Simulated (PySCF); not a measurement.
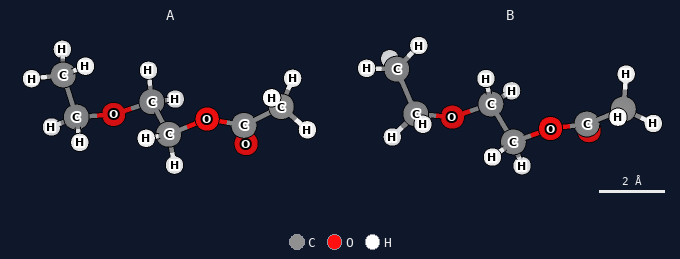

Two geometries of C$_{6}$H$_{12}$O$_{3}$, drawn at one scale. One is the start of a relaxation, the other its converged end. The picture is a ball-and-stick view, seen at a tilt.

Theory: PBE0-D3(BJ)/def2-SVP geometry optimisation, gas phase in PySCF. 

**Which of the two is the end point?**

Structure B is the relaxed one. The start comes from GFN2-xTB. The atom that moves furthest after the best rigid fit is an H atom (0.98 Å). Largest moves by element: H 0.98 Å, C 0.46 Å, O 0.46 Å. Some distances before and after: C–C 1.538 → 1.522 Å, C–H 1.085 → 1.096 Å, C–H 1.099 → 1.108 Å, C–O 1.415 → 1.406 Å. Among the angles between lasting bonds that change: O–C–C 114.0° → 110.4°, O–C–H 104.7° → 108.0°, O–C–H 103.5° → 106.1°. Among other motions, groups turn about C–O by about 25°, C–O by about 25°. The energy falls by 8.02 kJ/mol in 11 geometry steps. The largest force component goes from 0.62 to 0.012 eV/Å.

Timing: the PBE0-D3(BJ)/def2-SVP geometry optimisation behind this (21 atoms in its input) took 9.1 min of wall time on one thread (processor not recorded).
